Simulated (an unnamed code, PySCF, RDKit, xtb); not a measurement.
# C2H7O2V: which of the isomers drawn lies lowest?, part 2 of 2

Which of a sample of isomers of C2H7O2V is the most stable in the gas at 298.15 K, and what are its properties? The sample is small against all isomers, and the most stable one of this formula need not be in it. One structure proposed beforehand is put among the starts (marked given), to see whether the search confirms or beats it.

xtb, the unnamed code and PySCF; isolated molecules. The steps go on from the part before.

### Step 11. c670t at CCSD(T)/def2-SVP

Contents of input.yaml:

```yaml
crystal:
  periodic: [false, false, false]
  atoms:
    - {symbol: C, position_ang: [-2.408021, -0.000184, 0.016911]}
    - {symbol: C, position_ang: [1.718258, -1.141819, -0.061556]}
    - {symbol: O, position_ang: [-1.039703, 0.170884, 0.011869]}
    - {symbol: O, position_ang: [1.730711, 1.973606, 0.087103]}
    - {symbol: V, position_ang: [0.645899, 0.604238, 0.024157]}
    - {symbol: H, position_ang: [-2.879986, 0.512252, -0.841091]}
    - {symbol: H, position_ang: [-2.859689, 0.402682, 0.941692]}
    - {symbol: H, position_ang: [-2.666733, -1.072227, -0.046023]}
    - {symbol: H, position_ang: [1.499955, -1.786692, 0.806687]}
    - {symbol: H, position_ang: [2.791680, -0.888647, -0.054303]}
    - {symbol: H, position_ang: [1.492454, -1.703329, -0.984121]}
    - {symbol: H, position_ang: [2.052375, 2.873936, 0.132775]}
basis:
  gaussian: {orbitals: def2-SVP}
magnetization: {spin_polarized: true, initial_magnetization: 2}
correlation: {method: ccsd_t, frozen_orbitals: {V: 5, C: 1, H: 0, O: 1}}
scf: {omitted_lower_state_checks: [cluster_reference]}
```

On the command line:

```bash
dft run input.yaml --threads 2 --pin off --max-ram 5220MiB --events-out events.jsonl --progress --plain --runs-dir runs
```

Log (excerpt; [...] marks lines left out):

```text
Warning: RAYON_NUM_THREADS=2 ignored (pool sized by the plan → 2); use --threads N
Functional definition: HF
  name "HF"
[...]
1269 factors; integrals over basis functions are off by at most 1.2e-3 eV
[...]
mean field -31896.30737607 eV, -1172.1676759769 hartree, gradient 2.9e-6 eV, S^2 2.041316; 9 other end points of the search recorded, 0 dependent functions left out
9 core orbitals not correlated: weight in the atoms' cores, before any rotation towards them, 1.000 or more for the frozen orbitals, at most 0.000 for the correlated occupied ones
reference -31896.30737607 eV, -1172.1676759769 hartree; 21, 19 occupied and 92, 94 virtual orbitals, 1269 factors
second order -25.39006487 eV of doubles, -0.00000000 eV of singles
cycle   1  -25.85080373 eV  change   -4.6e-1 eV  update   1.7e-1
[...]
cycle  21  -26.96993548 eV  change   -1.6e-5 eV  update   1.7e-5
perturbative correction -0.92355589 eV, -0.0339400528 hartree
Total energy: -31924.20086743 eV, -1173.1927428776 hartree
Checks for a lower state left out: cluster_reference
```

It took 2.2 min on 2 threads of Intel Xeon Platinum 8488C (Sapphire Rapids), shared host; peak memory 2 GiB.

For c600a, c670 the log finds that unrestricted Hartree-Fock orbitals lie lower, a sign to watch the closed-shell reference there.

### Step 12. The ranking

Energies in kcal/mol from c600a; G adds the thermal terms to the CCSD(T)/def2-SVP + MP2/def2-TZVPP - MP2/def2-SVP energy. The columns left of the relaxed level are at the tight-binding geometries.

| label | SMILES | spin | r2SCAN-D4/def2-SVP | PBE0-D4/def2-SVP | HF/def2-SVP | MP2/def2-SVP | CCSD(T)/def2-SVP + MP2/def2-TZVPP - MP2/def2-SVP | G | share at equilibrium | T1 |
| --- | --- | --- | --- | --- | --- | --- | --- | --- | --- | --- |
| c600a | [CH3][V]([CH3])(=[O])[OH] | singlet | 0.0 | 0.0 | 0.0 | 0.0 | 0.0 | 0.0 | 100.0 % | 0.028 |
| c670t | [CH3][O][V]([CH3])[OH] ‡ | triplet | 38.2 | 7.2 | -88.3 | 52.2 | 22.2 | 24.7 | < 0.1 % | 0.025 |
| c670 | [CH3][O][V]([CH3])[OH] ‡ | singlet | 58.7 | 31.5 | -50.4 | 76.6 | 39.0 | 40.8 | < 0.1 % | 0.031 |

‡ marks the bonded skeleton alone, with all bonds drawn single: no Lewis structure was assigned that passes a check against the bond lengths.

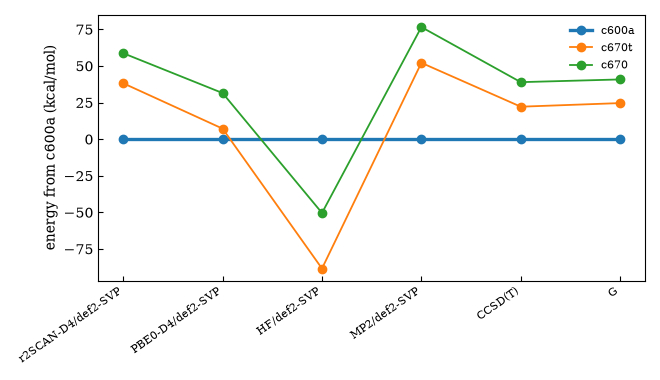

The finalists at each level, measured from c600a.

Lowest found: c600a, `[CH3][V]([CH3])(=[O])[OH]`, a singlet. Bond lengths: C1–V5 2.002 Å, C2–V5 2.002 Å, O3–V5 1.545 Å, O4–V5 1.739 Å, C1–H6 1.101 Å, C1–H7 1.103 Å, C1–H8 1.102 Å, C2–H9 1.103 Å, C2–H10 1.101 Å, C2–H11 1.102 Å, O4–H12 0.964 Å. Some angles: C1–V5–C2 109.2°, C1–V5–O3 106.4°, C1–V5–O4 111.0°, C2–V5–O3 106.4°, C2–V5–O4 111.0°, O3–V5–O4 112.7°, V5–C1–H6 110.7°, V5–C1–H7 107.9°, V5–C1–H8 108.1°, V5–C2–H9 107.9°.

```xyz
12

C    -1.7216    0.0822    0.2191
C     1.2757   -1.1998    0.0295
O     0.1711    0.6525   -1.8383
O     0.8159    1.8061    0.5579
V     0.1769    0.4398   -0.3080
H    -2.3697    0.9257   -0.0639
H    -1.7486   -0.0668    1.3113
H    -2.0581   -0.8270   -0.3056
H     1.3033   -1.3720    1.1183
H     2.2975   -1.0705   -0.3591
H     0.7952   -2.0473   -0.4860
H     1.1396    2.6218    0.1590
```

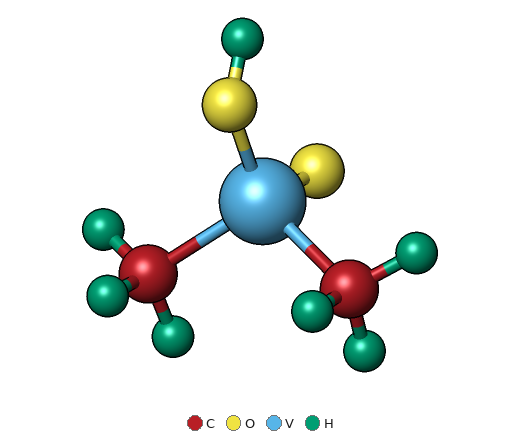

The lowest structure found, seen from a chosen angle (carbon red, oxygen yellow, vanadium blue, hydrogen teal).

### Step 13. Density, orbitals and dipole (PBE0/def2-SVPD)

Contents of input.yaml:

```yaml
crystal:
  periodic: [false, false, false]
  atoms:
    - symbol: C
      position_ang: [-1.721570, 0.082150, 0.219054]
    - symbol: C
      position_ang: [1.275742, -1.199805, 0.029470]
    - symbol: O
      position_ang: [0.171075, 0.652470, -1.838348]
    - symbol: O
      position_ang: [0.815935, 1.806069, 0.557897]
    - symbol: V
      position_ang: [0.176861, 0.439806, -0.308025]
    - symbol: H
      position_ang: [-2.369705, 0.925706, -0.063875]
    - symbol: H
      position_ang: [-1.748597, -0.066753, 1.311314]
    - symbol: H
      position_ang: [-2.058119, -0.826962, -0.305555]
    - symbol: H
      position_ang: [1.303319, -1.372001, 1.118288]
    - symbol: H
      position_ang: [2.297509, -1.070477, -0.359097]
    - symbol: H
      position_ang: [0.795168, -2.047318, -0.486024]
    - symbol: H
      position_ang: [1.139583, 2.621817, 0.159003]
basis:
  gaussian: {orbitals: def2-SVPD}
output: {forces: true, orbitals: {seedname: orbitals}}
hamiltonian: {xc: {name: PBE0}}
```

On the command line:

```bash
dft run input.yaml --threads 2 --pin off --max-ram 5220MiB --events-out events.jsonl --progress --plain --runs-dir runs
```

Log (excerpt; [...] marks lines left out):

```text
Warning: RAYON_NUM_THREADS=2 ignored (pool sized by the plan → 2); use --threads N
[... 2 set-up lines as earlier in the session ...]
[...]
1770 factors; integrals over basis functions are off by at most 1.2e-3 eV
[...]
mean field -31951.33736485 eV, -1174.1899907641 hartree, gradient 5.6e-5 eV, S^2 0.000000; 0 other end points of the search recorded, 0 dependent functions left out
[...]
reference -31951.33741730 eV, -1174.1899926914 hartree; 29, 29 occupied and 147, 147 virtual orbitals, 1770 factors
Total energy: -31951.33741730 eV, -1174.1899926914 hartree
Atom 0 at    -1.721570     0.082150     0.219054 Å, force    -0.029017     0.020615    -0.004238 eV/Å
Atom 1 at     1.275742    -1.199805     0.029470 Å, force     0.034233    -0.006124    -0.008159 eV/Å
Atom 2 at     0.171075     0.652470    -1.838348 Å, force    -0.013386     0.056671    -0.592740 eV/Å
Atom 3 at     0.815935     1.806069     0.557897 Å, force     0.203631     0.449109     0.181753 eV/Å
Atom 4 at     0.176861     0.439806    -0.308025 Å, force    -0.175093    -0.462709     0.359157 eV/Å
Atom 5 at    -2.369705     0.925706    -0.063875 Å, force     0.020094    -0.043237     0.013854 eV/Å
Atom 6 at    -1.748597    -0.066753     1.311314 Å, force     0.003791     0.002113    -0.041312 eV/Å
Atom 7 at    -2.058119    -0.826962    -0.305555 Å, force     0.010842     0.030873     0.022802 eV/Å
Atom 8 at     1.303319    -1.372001     1.118288 Å, force    -0.005340     0.005852    -0.040817 eV/Å
Atom 9 at     2.297509    -1.070477    -0.359097 Å, force    -0.043499    -0.016091     0.018016 eV/Å
Atom 10 at     0.795168    -2.047318    -0.486024 Å, force     0.017239     0.028109     0.022510 eV/Å
Atom 11 at     1.139583     2.621817     0.159003 Å, force    -0.023494    -0.065182     0.069175 eV/Å
Dipole moment:     0.035852     0.045462     0.259530 e Å
```

Run time: 11 s. Hardware: 2 threads of Intel Xeon Platinum 8488C (Sapphire Rapids), shared host; peak memory 0.56 GiB.

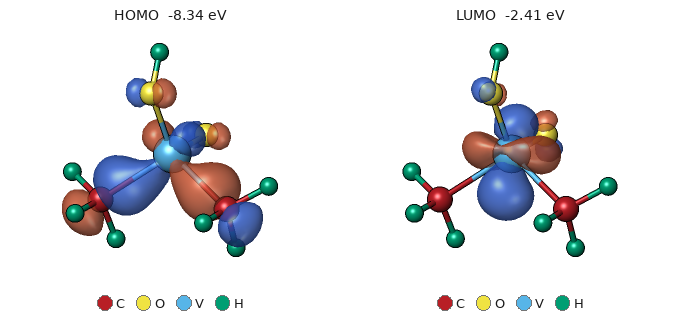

Frontier orbitals of this run, surfaces at ±0.2 Å^-3/2.

### Step 14. Electronic excitations (TD-PBE0/def2-SVPD)

An in-house driver calls PySCF's response routines at TD-PBE0/def2-SVPD; it has no typed input.

Log:

```text
coarse grid: 45584 points
cycle   1  E = -1173.9293373432  dE =  8.583e-02  |g| = 1.132e+00  |ddm| = 4.405e+00
cycle   2  E = -1170.0102477908  dE =  3.919e+00  |g| = 5.100e+00  |ddm| = 3.113e+00
cycle   3  E = -1174.0291500394  dE = -4.019e+00  |g| = 8.281e-01  |ddm| = 2.726e+00
cycle   4  E = -1174.1521818553  dE = -1.230e-01  |g| = 4.486e-01  |ddm| = 1.201e+00
cycle   5  E = -1174.1865970474  dE = -3.442e-02  |g| = 1.268e-01  |ddm| = 3.629e-01
cycle   6  E = -1174.1898502812  dE = -3.253e-03  |g| = 2.833e-02  |ddm| = 8.814e-02
cycle   7  E = -1174.1899987837  dE = -1.485e-04  |g| = 4.807e-03  |ddm| = 2.417e-02
cycle   8  E = -1174.1900013752  dE = -2.592e-06  |g| = 3.523e-03  |ddm| = 7.278e-03
cycle   9  E = -1174.1900039403  dE = -2.565e-06  |g| = 1.001e-03  |ddm| = 3.238e-03
final grid: 95728 points
cycle  10  E = -1174.1900021595  dE =  2.360e-06  |g| = 3.824e-03  |ddm| = 5.333e-03
cycle  11  E = -1174.1899541992  dE =  4.796e-05  |g| = 1.685e-02  |ddm| = 1.234e-02
cycle  12  E = -1174.1900045326  dE = -5.033e-05  |g| = 1.047e-03  |ddm| = 1.064e-02
cycle  13  E = -1174.1900047772  dE = -2.446e-07  |g| = 7.084e-05  |ddm| = 9.850e-04
cycle  14  E = -1174.1900047781  dE = -9.923e-10  |g| = 2.376e-05  |ddm| = 8.435e-05
converged SCF energy = -1174.1900047781

Static polarisability (au): isotropic 70.611, principal 62.092 71.372 78.371

Singlet excitations
state   eV       nm        f      main configurations
  1   3.4731    357.0   0.00219   H->L 0.96
  2   4.0074    309.4   0.00332   H-1->L 0.86, H->L+1 0.12
  3   4.3713    283.6   0.00531   H->L+1 0.80, H-1->L 0.10
  4   4.5098    274.9   0.01163   H-1->L+1 0.95
  5   5.4419    227.8   0.00026   H-3->L 0.83
  6   5.5869    221.9   0.00282   H->L+2 0.77
  7   5.5933    221.7   0.00447   H-2->L 0.87
  8   5.6639    218.9   0.00048   H-5->L 0.73

Triplet excitations (Tamm-Dancoff, eV): 3.0470 3.4934 3.6626
```

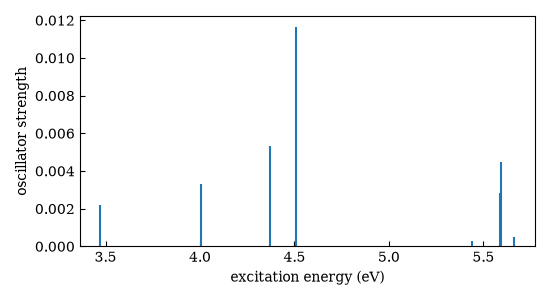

Vertical excitations as sticks.

The roots found:

| excited state | energy (eV) | strength |
| --- | --- | --- |
| 1 | 3.473 | 0.0022 |
| 2 | 4.007 | 0.0033 |
| 3 | 4.371 | 0.0053 |
| 4 | 4.510 | 0.0116 |
| 5 | 5.442 | 0.0003 |
| 6 | 5.587 | 0.0028 |
| 7 | 5.593 | 0.0045 |
| 8 | 5.664 | 0.0005 |

### Step 15. NMR shieldings (GIAO PBE0/pcSseg-1)

An in-house driver calls PySCF's response routines at GIAO PBE0/pcSseg-1; it has no typed input.

Log:

```text
coarse grid: 45584 points
cycle   1  E = -1174.0677805114  dE =  9.891e-02  |g| = 1.192e+00  |ddm| = 3.327e+00
cycle   2  E = -1169.9787403249  dE =  4.089e+00  |g| = 5.549e+00  |ddm| = 2.274e+00
cycle   3  E = -1174.1905672011  dE = -4.212e+00  |g| = 8.574e-01  |ddm| = 1.971e+00
cycle   4  E = -1174.3093177833  dE = -1.188e-01  |g| = 4.003e-01  |ddm| = 9.570e-01
cycle   5  E = -1174.3320179497  dE = -2.270e-02  |g| = 1.180e-01  |ddm| = 2.241e-01
cycle   6  E = -1174.3348599107  dE = -2.842e-03  |g| = 2.021e-02  |ddm| = 6.617e-02
cycle   7  E = -1174.3349125837  dE = -5.267e-05  |g| = 9.434e-03  |ddm| = 1.235e-02
cycle   8  E = -1174.3349278903  dE = -1.531e-05  |g| = 3.250e-03  |ddm| = 7.012e-03
cycle   9  E = -1174.3349300541  dE = -2.164e-06  |g| = 6.208e-04  |ddm| = 2.040e-03
final grid: 95728 points
cycle  10  E = -1174.3349377786  dE =  6.997e-07  |g| = 2.273e-03  |ddm| = 1.354e-03
cycle  11  E = -1174.3349214749  dE =  1.630e-05  |g| = 1.048e-02  |ddm| = 5.253e-03
cycle  12  E = -1174.3349385736  dE = -1.710e-05  |g| = 3.052e-04  |ddm| = 4.399e-03
cycle  13  E = -1174.3349385932  dE = -1.964e-08  |g| = 6.492e-05  |ddm| = 2.387e-04
cycle  14  E = -1174.3349385940  dE = -7.926e-10  |g| = 2.200e-05  |ddm| = 5.404e-05
converged SCF energy = -1174.3349385940

GIAO shielding tensors (ppm)
atom      isotropic    diamagn.    paramagn.     s11        s22        s33       span
  0 C      125.109     250.976    -125.867     55.072    147.153    173.101    118.028
  1 C      125.102     250.969    -125.867     55.056    147.152    173.098    118.042
  2 O     -895.879     406.442   -1302.320  -1444.420  -1404.275    161.059   1605.478
  3 O      -60.798     397.211    -458.009   -543.829    144.146    217.288    761.117
  4 V    -2563.197    1710.853   -4274.050  -3905.955  -2077.259  -1706.376   2199.580
  5 H       30.184      28.429       1.755     23.897     32.725     33.931     10.034
  6 H       28.887      29.646      -0.759     22.112     31.465     33.085     10.973
  7 H       29.934      29.469       0.466     23.048     32.544     34.211     11.164
  8 H       28.887      29.636      -0.749     22.111     31.465     33.085     10.974
  9 H       30.184      28.407       1.777     23.897     32.724     33.931     10.034
 10 H       29.934      29.459       0.476     23.047     32.544     34.211     11.164
 11 H       20.946      31.599     -10.653     13.254     22.904     26.680     13.425
```

Isotropic shieldings, averaged over atoms that the bond graph makes equivalent (absolute, not shifts):

| atoms | shielding (ppm) |
| --- | --- |
| C1, C2 | 125.1 |
| O3 | -895.9 |
| O4 | -60.8 |
| V5 | -2563.2 |
| H6, H7, H8, H9, H10, H11 | 29.67 |
| H12 | 20.95 |

### Step 16. The cation at the same geometry (PBE0/def2-SVPD)

Contents of input.yaml:

```yaml
crystal:
  periodic: [false, false, false]
  atoms:
    - {symbol: C, position_ang: [-1.721570, 0.082150, 0.219054]}
    - {symbol: C, position_ang: [1.275742, -1.199805, 0.029470]}
    - {symbol: O, position_ang: [0.171075, 0.652470, -1.838348]}
    - {symbol: O, position_ang: [0.815935, 1.806069, 0.557897]}
    - {symbol: V, position_ang: [0.176861, 0.439806, -0.308025]}
    - {symbol: H, position_ang: [-2.369705, 0.925706, -0.063875]}
    - {symbol: H, position_ang: [-1.748597, -0.066753, 1.311314]}
    - {symbol: H, position_ang: [-2.058119, -0.826962, -0.305555]}
    - {symbol: H, position_ang: [1.303319, -1.372001, 1.118288]}
    - {symbol: H, position_ang: [2.297509, -1.070477, -0.359097]}
    - {symbol: H, position_ang: [0.795168, -2.047318, -0.486024]}
    - {symbol: H, position_ang: [1.139583, 2.621817, 0.159003]}
basis:
  gaussian: {orbitals: def2-SVPD}
total_charge: 1
magnetization: {spin_polarized: true, initial_magnetization: 1}
hamiltonian: {xc: pbe0}
```

On the command line:

```bash
dft run input.yaml --threads 2 --pin off --max-ram 5220MiB --events-out events.jsonl --progress --plain --runs-dir runs
```

Log:

```text
Warning: RAYON_NUM_THREADS=2 ignored (pool sized by the plan → 2); use --threads N
[... 2 set-up lines as earlier in the session ...]
  parameter a = 0.25
  parameter kappa = 0.804
  parameter beta = 0.06672455060314922
  exchange = (1 - a)*pbe_x(kappa = kappa, mu = beta*pi^2/3) + a*exact_x
  correlation = pbe_c(beta = beta)
1666 factors; their error is unknown
mean field evaluation 1: about -31914.8887 eV, gradient 8.4e1 eV
mean field evaluation 2: about -31462.0445 eV, gradient 3.3e2 eV
mean field evaluation 4: about -31937.7748 eV, gradient 3.1e1 eV
mean field evaluation 8: about -31940.9575 eV, gradient 1.2e0 eV
mean field evaluation 16: about -31941.0967 eV, gradient 4.5e-3 eV
mean field evaluation 32: about -31941.0967 eV, gradient 2.3e-5 eV
mean field -31941.09668283 eV, -1173.8136526412 hartree, gradient 9.3e-6 eV, S^2 0.769632; 2 other end points of the search recorded, 0 dependent functions left out
reference -31941.09673437 eV, -1173.8136545352 hartree; 29, 28 occupied and 147, 148 virtual orbitals, 1666 factors
Total energy: -31941.09673437 eV, -1173.8136545352 hartree
```

Run time: 28 s. Hardware: 2 threads of Intel Xeon Platinum 8488C (Sapphire Rapids), shared host; peak memory 0.95 GiB.

Difference from the parent: 10.24 eV.

### Step 17. The anion at the same geometry (PBE0/def2-SVPD)

input.yaml: that of step 16 with these lines changed.

```diff
@@ -17,4 +17,5 @@
   gaussian: {orbitals: def2-SVPD}
-total_charge: 1
 magnetization: {spin_polarized: true, initial_magnetization: 1}
+scf: {lower_state_search: off}
+total_charge: -1
 hamiltonian: {xc: pbe0}
```

On the command line:

```bash
dft run input.yaml --threads 2 --pin off --max-ram 5220MiB --events-out events.jsonl --progress --plain --runs-dir runs
```

Log (excerpt; [...] marks lines left out):

```text
Warning: RAYON_NUM_THREADS=2 ignored (pool sized by the plan → 2); use --threads N
[... 2 set-up lines as earlier in the session ...]
[...]
1666 factors; their error is unknown
[...]
mean field -31952.35069320 eV, -1174.2272298941 hartree, gradient 7.7e-6 eV, S^2 0.756750; 0 other end points of the search recorded, 0 dependent functions left out
reference -31952.35074163 eV, -1174.2272316738 hartree; 30, 29 occupied and 146, 147 virtual orbitals, 1666 factors
Total energy: -31952.35074163 eV, -1174.2272316738 hartree
Checks for a lower state left out: stability, starts, cluster_reference, orbital_swaps, neighbouring_geometries, increment
```

Run time: 9.6 s. Hardware: 2 threads of Intel Xeon Platinum 8488C (Sapphire Rapids), shared host; peak memory 0.59 GiB.

Parent less the species with the added electron: 1.01 eV.

### Step 18. The triplet at the same geometry (PBE0/def2-SVPD)

Contents of input.yaml:

```yaml
crystal:
  periodic: [false, false, false]
  atoms:
    - symbol: C
      position_ang: [-1.721570, 0.082150, 0.219054]
    - symbol: C
      position_ang: [1.275742, -1.199805, 0.029470]
    - symbol: O
      position_ang: [0.171075, 0.652470, -1.838348]
    - symbol: O
      position_ang: [0.815935, 1.806069, 0.557897]
    - symbol: V
      position_ang: [0.176861, 0.439806, -0.308025]
    - symbol: H
      position_ang: [-2.369705, 0.925706, -0.063875]
    - symbol: H
      position_ang: [-1.748597, -0.066753, 1.311314]
    - symbol: H
      position_ang: [-2.058119, -0.826962, -0.305555]
    - symbol: H
      position_ang: [1.303319, -1.372001, 1.118288]
    - symbol: H
      position_ang: [2.297509, -1.070477, -0.359097]
    - symbol: H
      position_ang: [0.795168, -2.047318, -0.486024]
    - symbol: H
      position_ang: [1.139583, 2.621817, 0.159003]
basis:
  gaussian:
    orbitals: def2-SVPD
hamiltonian:
  xc: pbe0
magnetization:
  spin_polarized: true
  initial_magnetization: 2
```

On the command line:

```bash
dft run input.yaml --threads 2 --pin off --max-ram 5220MiB --events-out events.jsonl --progress --plain --runs-dir runs
```

Log (excerpt; [...] marks lines left out):

```text
Warning: RAYON_NUM_THREADS=2 ignored (pool sized by the plan → 2); use --threads N
[... 7 set-up lines as earlier in the session ...]
1666 factors; their error is unknown
mean field evaluation 1: about -31932.8693 eV, gradient 6.4e1 eV
mean field evaluation 2: about -31730.9630 eV, gradient 2.6e2 eV
mean field evaluation 4: about -31946.3755 eV, gradient 2.4e1 eV
mean field evaluation 8: about -31948.3293 eV, gradient 2.4e-1 eV
mean field evaluation 16: about -31948.4671 eV, gradient 4.8e-3 eV
mean field evaluation 32: about -31948.4671 eV, gradient 5.5e-5 eV
mean field -31948.46705107 eV, -1174.0845086782 hartree, gradient 3.0e-5 eV, S^2 2.014334; 4 other end points of the search recorded, 0 dependent functions left out
reference -31948.46710104 eV, -1174.0845105145 hartree; 30, 28 occupied and 146, 148 virtual orbitals, 1666 factors
Total energy: -31948.46710104 eV, -1174.0845105145 hartree
```

It took 22 s on 2 threads of Intel Xeon Platinum 8488C (Sapphire Rapids), shared host; peak memory 0.7 GiB.

It lies 2.87 eV above the singlet.

### Step 19. What came out

The summary covers parts 1 to 2.

| quantity | value |
| --- | --- |
| lowest structure found | [CH3][V]([CH3])(=[O])[OH], singlet |
| next finalist | [CH3][O][V]([CH3])[OH] ‡, triplet, 24.7 kcal/mol higher in G |
| share at equilibrium, among the finalists | 100.0 % |
| funnel | 8 starts, 5 minima at GFN2-xTB, 6 screening runs, 3 relaxed, 3 ranked |
| dipole moment (PBE0/def2-SVPD) | 1.28 D |
| HOMO energy (PBE0/def2-SVPD) | -8.34 eV |
| LUMO energy (PBE0/def2-SVPD) | -2.41 eV |
| HOMO–LUMO gap (PBE0/def2-SVPD) | 5.93 eV |
| lowest excitation (TD-PBE0/def2-SVPD) | 3.47 eV (f = 0.002) |
| lowest triplet excitation, same level, Tamm-Dancoff | 3.05 eV |
| vertical ionisation energy | 10.24 eV |
| vertical electron affinity | 1.01 eV |
| vertical triplet less singlet | +2.87 eV |

In words: `[CH3][V]([CH3])(=[O])[OH]` comes out lowest. Among the finalists first place is clear (24.7 kcal/mol); structures outside the list aren't covered. r2SCAN-D4/def2-SVP, PBE0-D4/def2-SVP and MP2/def2-SVP already put its bonding pattern lowest among the structures in one piece; HF/def2-SVP favours the triplet [CH3][O][V]([CH3])[OH] ‡. A large T1 diagnostic among the finalists warns that one reference determinant may not suffice. It concerns: the winner; the finalist [CH3][O][V]([CH3])[OH] ‡ (singlet). The structure proposed beforehand is the winner. The search is not exhaustive (a finite list of starts, one conformer a finalist), so a lower isomer can't be ruled out. Only 1 drawn pattern was tried, so whole families of isomers are missing, and the result ranks this sample alone. The lowest isomer need not be the one that is made and kept in a bottle, which depends on barriers.

‡ marks the bonded skeleton alone, with all bonds drawn single: no Lewis structure was assigned that passes a check against the bond lengths.
